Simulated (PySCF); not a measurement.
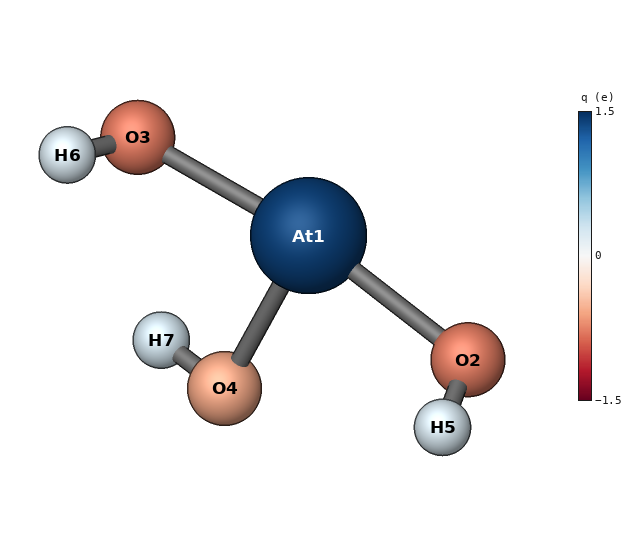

Atoms are coloured by their atomic polar tensor charges. The computed structure is the end point of a PBE0/def2-SVP with core potentials optimisation. Method: RKS-based PBE0, At def2-SVP with ECP60, O def2-SVP, H def2-SVP; scalar-relativistic core potentials; density fitting (PySCF 2.14.0).

Give the atomic polar tensor charges atom by atom.

```json
{"atom": "At1", "value (e)": "1.40"}
{"atom": "O2", "value (e)": "−0.76"}
{"atom": "O3", "value (e)": "−0.78"}
{"atom": "O4", "value (e)": "−0.57"}
{"atom": "H5", "value (e)": "0.23"}
{"atom": "H6", "value (e)": "0.22"}
{"atom": "H7", "value (e)": "0.26"}
```

The PySCF run behind this (7 atoms in its input) took 85 s on 4 threads (processor not recorded).
